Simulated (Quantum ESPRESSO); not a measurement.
# CeO2 (invented, started as CdI2): band edges, effective masses and transport, part 2 of 7

Aim: where do the bands of CeO2 (invented, started as CdI2) have their extrema, how heavy are electrons and holes, and what Seebeck coefficient follows?

Quantum ESPRESSO 7.5; DFT PBE, scalar-relativistic, plane waves, SSSP efficiency pseudopotentials.

So far, gap on the ground-state mesh (eV): step 2 (a first look on a coarse mesh) 1.22.

## (3) Relaxing the structure

Gaps and masses hang on the geometry, which is therefore relaxed at this level first.

relax.in

```
&control
   calculation = 'vc-relax'
   prefix = 'x'
   outdir = './tmp'
   pseudo_dir = './pseudo'
   tprnfor = .true.
   tstress = .true.
   forc_conv_thr = 2.0d-05
   etot_conv_thr = 1.0d-07
   nstep = 40
/
&system
   ibrav = 0
   nat = 3
   ntyp = 2
   ecutwfc = 60.0
   ecutrho = 480.0
   occupations = 'fixed'
   nbnd = 14
/
&electrons
   conv_thr = 1.0d-11
   mixing_beta = 0.7
   electron_maxstep = 100
/
&ions
/
&cell
   press_conv_thr = 0.1
/
ATOMIC_SPECIES
 Ce    140.1160  Ce.upf
 O      15.9990  O.upf
CELL_PARAMETERS angstrom
     3.210261307    0.000000000    0.000000000
    -1.605130654    2.780167845    0.000000000
     0.000000000    0.000000000    5.521170000
ATOMIC_POSITIONS crystal
 Ce     0.000000000   0.000000000   0.000000000
 O      0.333333333   0.666666667   0.237375000
 O      0.666666667   0.333333333   0.762625000
K_POINTS automatic
 9 9 4 0 0 0
```

Run with:

```sh
> OMP_NUM_THREADS=1 mpirun -n 4 pw.x -nk 4 -in relax.in > relax.out
```

What it wrote:

```text
[banner, memory and clock lines left out]
Program PWSCF v.7.5

     file Ce.upf: wavefunction(s)  6S 0P 5D 0D 4F 0F renormalized
     file O.upf: wavefunction(s)  2P renormalized
     Message from routine setup:
     using ibrav=0 with symmetry is DISCOURAGED, use correct ibrav instead

     G-vector sticks info

     bravais-lattice index     =            0
     lattice parameter (alat)  =       6.0665  a.u.
     unit-cell volume          =     332.5363 (a.u.)^3
     number of atoms/cell      =            3
     number of atomic types    =            2
     number of electrons       =        24.00
     number of Kohn-Sham states=           14
     kinetic-energy cutoff     =      60.0000  Ry
     charge density cutoff     =     480.0000  Ry
     scf convergence threshold =      1.0E-11
     mixing beta               =       0.7000
     number of iterations used =            8  plain     mixing
     energy convergence thresh.=      1.0E-07
     force convergence thresh. =      2.0E-05
     press convergence thresh. =      1.0E-01
     Exchange-correlation= SLA  PW   PBX  PBC
                           (   1   4   3   4   0   0   0)
     nstep                     =           40

     celldm(1)=   6.066515  celldm(2)=   0.000000  celldm(3)=   0.000000
     celldm(4)=   0.000000  celldm(5)=   0.000000  celldm(6)=   0.000000

     crystal axes: (cart. coord. in units of alat)
               a(1) = (   1.000000   0.000000   0.000000 )
               a(2) = (  -0.500000   0.866025   0.000000 )
               a(3) = (   0.000000   0.000000   1.719851 )

     reciprocal axes: (cart. coord. in units 2 pi/alat)
               b(1) = (  1.000000  0.577350 -0.000000 )
               b(2) = (  0.000000  1.154701  0.000000 )
               b(3) = (  0.000000 -0.000000  0.581446 )

     PseudoPot. # 1 for Ce read from file:
     ./pseudo/Ce.upf
     Pseudo is Projector augmented-wave + core cor, Zval = 12.0
     Shape of augmentation charge: BESSEL
     Using radial grid of 1102 points,  8 beta functions with:
                l(1) =   0
                l(2) =   0
                l(3) =   1
                l(4) =   1
                l(5) =   2
                l(6) =   2
                l(7) =   3
                l(8) =   3
     Q(r) pseudized with 0 coefficients

     PseudoPot. # 2 for O  read from file:
     ./pseudo/O.upf
     Pseudo is Projector augmented-wave + core cor, Zval =  6.0
     Shape of augmentation charge: BESSEL
     Using radial grid of 1095 points,  4 beta functions with:
                l(1) =   0
                l(2) =   0
                l(3) =   1
                l(4) =   1
     Q(r) pseudized with 0 coefficients

     atomic species   valence    mass     pseudopotential
     Ce               12.00   140.11600     Ce( 1.00)
     O                 6.00    15.99900     O ( 1.00)

     12 Sym. Ops., with inversion, found

   Cartesian axes

     site n.     atom                  positions (alat units)
         1        Ce     tau(   1) = (   0.0000000   0.0000000   0.0000000  )
         2        O      tau(   2) = (  -0.0000000   0.5773503   0.4082495  )
         3        O      tau(   3) = (   0.5000000   0.2886751   1.3116011  )

     number of k points=    43
                       cart. coord. in units 2pi/alat
        k(    1) = (   0.0000000   0.0000000   0.0000000), wk =   0.0061728
        k(    2) = (   0.0000000   0.0000000   0.1453615), wk =   0.0123457
        k(    3) = (   0.0000000   0.0000000  -0.2907229), wk =   0.0061728
        k(    4) = (   0.0000000   0.1283001   0.0000000), wk =   0.0370370
        k(    5) = (   0.0000000   0.1283001   0.1453615), wk =   0.0370370
        k(    6) = (   0.0000000   0.1283001  -0.2907229), wk =   0.0370370
        k(    7) = (   0.0000000   0.2566001   0.0000000), wk =   0.0370370
        k(    8) = (   0.0000000   0.2566001   0.1453615), wk =   0.0370370
        k(    9) = (   0.0000000   0.2566001  -0.2907229), wk =   0.0370370
        k(   10) = (   0.0000000   0.3849002   0.0000000), wk =   0.0370370
        k(   11) = (   0.0000000   0.3849002   0.1453615), wk =   0.0370370
        k(   12) = (   0.0000000   0.3849002  -0.2907229), wk =   0.0370370
        k(   13) = (   0.0000000   0.5132002   0.0000000), wk =   0.0370370
        k(   14) = (   0.0000000   0.5132002   0.1453615), wk =   0.0370370
        k(   15) = (   0.0000000   0.5132002  -0.2907229), wk =   0.0370370
        k(   16) = (   0.1111111   0.1924501   0.0000000), wk =   0.0370370
[...]
Dense  grid:    58993 G-vectors     FFT dimensions: (  45,  45,  75)

     Smooth grid:    20841 G-vectors     FFT dimensions: (  30,  30,  54)

     Initial potential from superposition of free atoms

     starting charge      23.9930, renormalised to      24.0000
     Starting wfcs are   40 randomized atomic wfcs
     Checking if some PAW data can be deallocated...

     per-process dynamical memory:    65.9 Mb

     Self-consistent Calculation

     iteration #  1     ecut=    60.00 Ry     beta= 0.70
     Davidson diagonalization with overlap
     ethr =  1.00E-02,  avg # of iterations =  2.0

     total energy              =    -563.17103670 Ry
     estimated scf accuracy    <       1.74291745 Ry

     iteration #  2     ecut=    60.00 Ry     beta= 0.70
     Davidson diagonalization with overlap
     ethr =  7.26E-03,  avg # of iterations =  7.1

     total energy              =    -558.52233528 Ry
     estimated scf accuracy    <      95.01385756 Ry

     iteration #  3     ecut=    60.00 Ry     beta= 0.70
     Davidson diagonalization with overlap
     ethr =  7.26E-03,  avg # of iterations =  9.8

     total energy              =    -564.64093647 Ry
     estimated scf accuracy    <       1.39468444 Ry

     iteration #  4     ecut=    60.00 Ry     beta= 0.70
     Davidson diagonalization with overlap
     ethr =  5.81E-03,  avg # of iterations =  2.8

     total energy              =    -565.18508441 Ry
     estimated scf accuracy    <       0.31161918 Ry

     iteration #  5     ecut=    60.00 Ry     beta= 0.70
     Davidson diagonalization with overlap
     ethr =  1.30E-03,  avg # of iterations =  8.6

     total energy              =    -565.59523494 Ry
     estimated scf accuracy    <       0.34319479 Ry

     iteration #  6     ecut=    60.00 Ry     beta= 0.70
     Davidson diagonalization with overlap
     ethr =  1.30E-03,  avg # of iterations =  2.1

     total energy              =    -565.57621261 Ry
     estimated scf accuracy    <       0.39925701 Ry

     iteration #  7     ecut=    60.00 Ry     beta= 0.70
     Davidson diagonalization with overlap
[...]
Dense  grid:    73685 G-vectors     FFT dimensions: (  48,  48,  72)

     Smooth grid:    26067 G-vectors     FFT dimensions: (  36,  36,  54)

     Initial potential from superposition of free atoms

     starting charge      23.9930, renormalised to      24.0000
     Starting wfcs are   40 randomized atomic wfcs
     Checking if some PAW data can be deallocated...

     per-process dynamical memory:    74.1 Mb

     Self-consistent Calculation

[...]
c_bands:  1 eigenvalues not converged
     c_bands:  1 eigenvalues not converged
     c_bands:  2 eigenvalues not converged
     c_bands:  1 eigenvalues not converged
     c_bands:  2 eigenvalues not converged
     c_bands:  1 eigenvalues not converged
     c_bands:  1 eigenvalues not converged
     c_bands:  1 eigenvalues not converged
[...]
c_bands:  1 eigenvalues not converged
[...]
total energy              =    -565.78564844 Ry
[...]
iteration # 47     ecut=    60.00 Ry     beta= 0.70
     Davidson diagonalization with overlap
     ethr =  1.00E-13,  avg # of iterations =  1.0

     total energy              =    -565.78564844 Ry
     estimated scf accuracy    <          4.5E-13 Ry

     iteration # 48     ecut=    60.00 Ry     beta= 0.70
     Davidson diagonalization with overlap
     ethr =  1.00E-13,  avg # of iterations =  1.0

     total energy              =    -565.78564844 Ry
     estimated scf accuracy    <          3.0E-13 Ry

     iteration # 49     ecut=    60.00 Ry     beta= 0.70
     Davidson diagonalization with overlap
     ethr =  1.00E-13,  avg # of iterations =  1.0

     total energy              =    -565.78564844 Ry
     estimated scf accuracy    <          4.9E-13 Ry

     iteration # 50     ecut=    60.00 Ry     beta= 0.70
     Davidson diagonalization with overlap
     ethr =  1.00E-13,  avg # of iterations =  1.0

     total energy              =    -565.78564844 Ry
     estimated scf accuracy    <          2.7E-13 Ry

     iteration # 51     ecut=    60.00 Ry     beta= 0.70
     Davidson diagonalization with overlap
     ethr =  1.00E-13,  avg # of iterations =  1.0

     total energy              =    -565.78564844 Ry
     estimated scf accuracy    <          3.2E-13 Ry

     iteration # 52     ecut=    60.00 Ry     beta= 0.70
     Davidson diagonalization with overlap
     ethr =  1.00E-13,  avg # of iterations =  1.0

     total energy              =    -565.78564844 Ry
     estimated scf accuracy    <          3.5E-13 Ry

     iteration # 53     ecut=    60.00 Ry     beta= 0.70
     Davidson diagonalization with overlap
     ethr =  1.00E-13,  avg # of iterations =  1.0

     total energy              =    -565.78564844 Ry
     estimated scf accuracy    <          3.2E-13 Ry

     iteration # 54     ecut=    60.00 Ry     beta= 0.70
     Davidson diagonalization with overlap
     ethr =  1.00E-13,  avg # of iterations =  1.0

     End of self-consistent calculation

[...]
k =-0.0000-0.0000-0.2964 (  3326 PWs)   bands (ev):

[...]
k =-0.0000 0.1137 0.0000 (  3279 PWs)   bands (ev):

[...]
k =-0.0000 0.1137 0.1482 (  3269 PWs)   bands (ev):

[...]
k =-0.0000 0.2275 0.0000 (  3265 PWs)   bands (ev):

[...]
k =-0.0000 0.2275 0.1482 (  3270 PWs)   bands (ev):

[...]
k =-0.0000 0.3412 0.0000 (  3252 PWs)   bands (ev):

[...]
k =-0.0000 0.3412 0.1482 (  3250 PWs)   bands (ev):

[...]
k =-0.0000 0.4549 0.0000 (  3240 PWs)   bands (ev):

[...]
k =-0.0000 0.4549 0.1482 (  3244 PWs)   bands (ev):

[...]
k =-0.0000 0.4549-0.2964 (  3260 PWs)   bands (ev):

[...]
k = 0.0985 0.1706-0.2964 (  3258 PWs)   bands (ev):

[...]
k = 0.0985 0.2843-0.2964 (  3258 PWs)   bands (ev):

[...]
k = 0.0985 0.3981-0.2964 (  3252 PWs)   bands (ev):

[...]
k = 0.0985 0.5118 0.0000 (  3256 PWs)   bands (ev):

[...]
k = 0.0985 0.5118 0.1482 (  3249 PWs)   bands (ev):

[...]
k = 0.0985 0.5118-0.2964 (  3244 PWs)   bands (ev):

[...]
k = 0.1970 0.3412 0.0000 (  3250 PWs)   bands (ev):

[...]
k = 0.1970 0.3412 0.1482 (  3256 PWs)   bands (ev):

[...]
k = 0.1970 0.3412-0.2964 (  3256 PWs)   bands (ev):

[...]
k = 0.1970 0.4549 0.0000 (  3262 PWs)   bands (ev):

[...]
k = 0.1970 0.4549 0.1482 (  3257 PWs)   bands (ev):

[...]
k = 0.1970 0.4549-0.2964 (  3244 PWs)   bands (ev):

[...]
k = 0.2955 0.5118 0.0000 (  3252 PWs)   bands (ev):

[...]
k = 0.2955 0.5118 0.1482 (  3261 PWs)   bands (ev):

[...]
k = 0.2955 0.5118-0.2964 (  3252 PWs)   bands (ev):

   -27.4742 -13.1823 -13.1823 -10.3016  -8.1724  -8.1724   2.9389   3.4225
[...]
k =-0.0000 0.1137-0.1482 (  3269 PWs)   bands (ev):

   -27.7231 -12.4554 -11.7258  -9.9131  -9.2018  -8.2931   1.7029   1.7895
[...]
k =-0.0000 0.2275-0.1482 (  3270 PWs)   bands (ev):

   -27.6521 -12.7432 -12.1365 -10.0454  -9.0132  -8.0756   2.0943   2.3340
[...]
k =-0.0000 0.3412-0.1482 (  3250 PWs)   bands (ev):

   -27.5690 -13.4628 -11.7654 -10.1886  -9.6492  -7.3869   2.2202   2.4972
     3.2657   3.6285   4.1427   4.2960   6.8229   6.8476

          k =-0.0000 0.4549-0.1482 (  3244 PWs)   bands (ev):

   -27.5135 -13.8621 -11.3247 -10.2784 -10.2561  -6.9977   1.9562   2.7148
     3.8801   3.9301   4.2113   4.2379   6.8217   6.8437

          k =-0.0985 0.2843-0.1482 (  3259 PWs)   bands (ev):

   -27.5965 -13.1341 -12.1160 -10.2661  -8.9877  -7.8201   2.4198   2.4961
     2.8520   3.5413   4.0056   4.3132   6.8004   6.8728

          k =-0.0985 0.3981-0.1482 (  3260 PWs)   bands (ev):

   -27.5267 -13.6447 -11.9086 -10.3750  -9.4400  -7.3123   2.2295   2.7751
     3.5124   3.7705   4.1149   4.3173   6.8357   6.8743

          k =-0.1970 0.4549-0.1482 (  3257 PWs)   bands (ev):

   -27.4892 -13.5587 -12.5663 -10.3392  -8.8265  -7.6165   2.5745   3.2118
     3.4659   3.9112   3.9592   4.2064   6.8679   6.9127

     highest occupied, lowest unoccupied level (ev):     4.3769    6.6758

!    total energy              =    -565.78564844 Ry
     total all-electron energy =      -783.479433 Ry
     estimated scf accuracy    <          5.3E-14 Ry

     The total energy is the sum of the following terms:
     one-electron contribution =     -80.08606447 Ry
     hartree contribution      =      53.72421880 Ry
     xc contribution           =     -28.67730274 Ry
     ewald contribution        =     -86.94479181 Ry
     one-center paw contrib.   =    -423.80170823 Ry

     convergence has been achieved in  54 iterations

     Forces acting on atoms (cartesian axes, Ry/au):

     atom    1 type  1   force =     0.00000000    0.00000000    0.00000000
     atom    2 type  2   force =    -0.00000000    0.00000000   -0.00003935
     atom    3 type  2   force =     0.00000000    0.00000000    0.00003935

     Total force =     0.000056     Total SCF correction =     0.000000

     Computing stress (Cartesian axis) and pressure

          total   stress  (Ry/bohr**3)                   (kbar)     P=       -1.21
  -0.00000932  -0.00000000  -0.00000000           -1.37       -0.00       -0.00
  -0.00000000  -0.00000932  -0.00000000           -0.00       -1.37       -0.00
  -0.00000000  -0.00000000  -0.00000599           -0.00       -0.00       -0.88

     XML data file, charge density, pseudopotentials, collected wavefunctions
```

Elapsed: 13 min, on 4 MPI ranks of Arm Neoverse V2, shared host; peak memory 0.25 GiB.

The steps of the relaxation:

```
step  energy less that of the first step (eV)  largest force (eV/Å)  volume (Å³)
   1                                   0.0000                2.0445        49.28
   2                                  -1.0384                2.2718        52.96
   3                                  -1.9118                1.3060        55.19
   4                                  -2.0430                0.6069        54.45
   5                                  -2.0687                0.2182        53.48
   6                                  -2.0719                0.0895        53.13
   7                                  -2.0729                0.0682        53.15
   8                                  -2.0740                0.0553        53.27
   9                                  -2.0756                0.0426        53.48
  10                                  -2.0780                0.0284        53.85
  11                                  -2.0811                0.0119        54.43
  12                                  -2.0850                0.0068        55.35
  13                                  -2.0892                0.0255        56.78
  14                                  -2.0925                0.0372        58.98
  15                                  -2.0933                0.0176        60.21
  16                                  -2.0936                0.0033        61.02
  17                                  -2.0936                0.0001        61.35
  18                                  -2.0936                0.0006        61.45
  19                                  -2.0936                0.0005        61.52
  20                                  -2.0936                0.0002        61.52
  21                                  -2.1026                0.0010        61.52
```

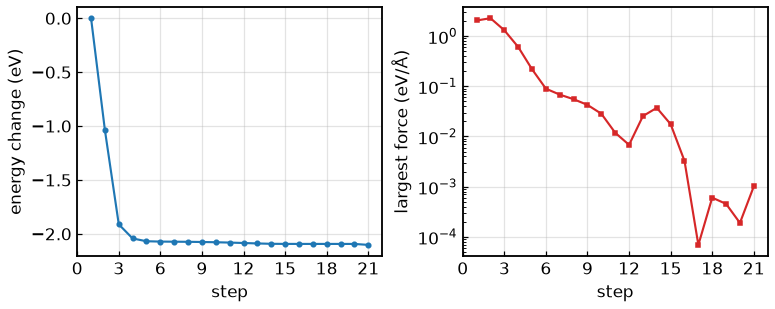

Energy and largest force along the relaxation.

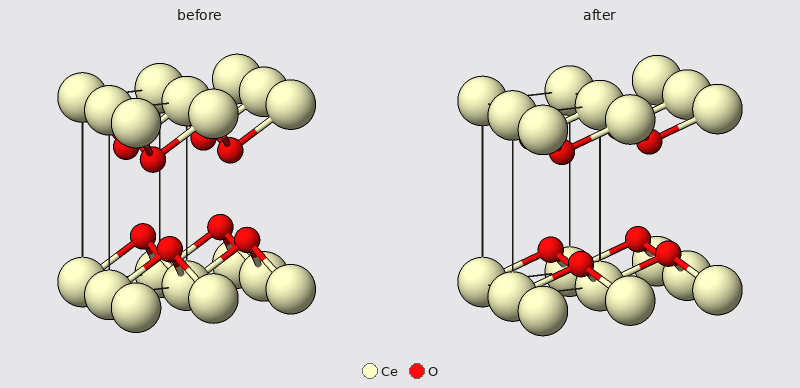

Before and after, at one scale. Bonds to atoms that aren't drawn are left out.

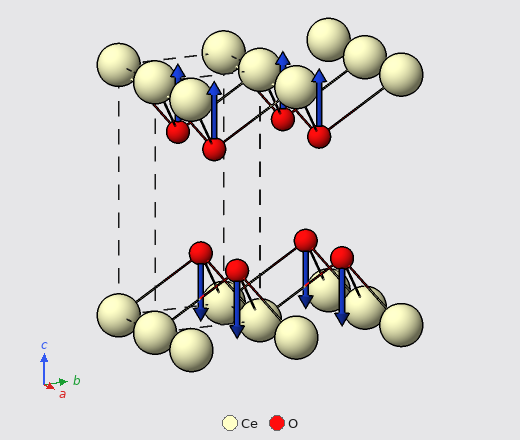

Displacements in the relaxation, exaggerated, measured against the changing cell; the longest in the cell stands for 0.38 Å. Bonds to atoms that aren't drawn are left out. 2×2×1 cells are drawn. Some periodic images of atoms are drawn too.

```
     cell as run  before  after   change
           a (Å)   3.210  3.621  +12.8 %
           b (Å)   3.210  3.621  +12.8 %
           c (Å)   5.521  5.416   -1.9 %
volume (Å³/atom)   16.43  20.51  +24.8 %
```

The atoms that moved most (Å, as changes of fractional coordinates times the final cell):

```
atom     dx     dy      dz  length
  O3  0.000  0.000   0.380   0.380
  O2  0.000  0.000  -0.380   0.380
```

Final coordinates:

```xyz
3
Lattice="3.6215 0.0000 0.0000 -1.8107 3.1363 0.0000 0.0000 0.0000 5.4161" Properties=species:S:1:pos:R:3 pbc="T T T"
Ce    0.0000    0.0000    0.0000
O     0.0000    2.0909    0.9056
O     1.8107    1.0454    4.5105
```

This step gave:

```yaml
free_energy: -7697.9059 eV
energy_per_atom: -2565.9686 eV
volume_per_atom: 20.51 Å³
pressure: -0.1207 GPa
gap_on_the_ground_state_mesh: 2.299 eV
```

The relaxation ends with a largest force of 0.0010 eV/Å.

(Part 2 of 7 ends here.)

[Launcher and loader lines and one remark on files are left out of these logs.]

[Logs are printed without paths, hosts, clocks, repeated set-up lines and the standing remarks that a program may print on its own settings, such as how far it seeks lower states.]

[Hosts, paths, dates, database ids (printed as entryN), source tags and the programs' standing remarks are cut or masked in the printed files.]
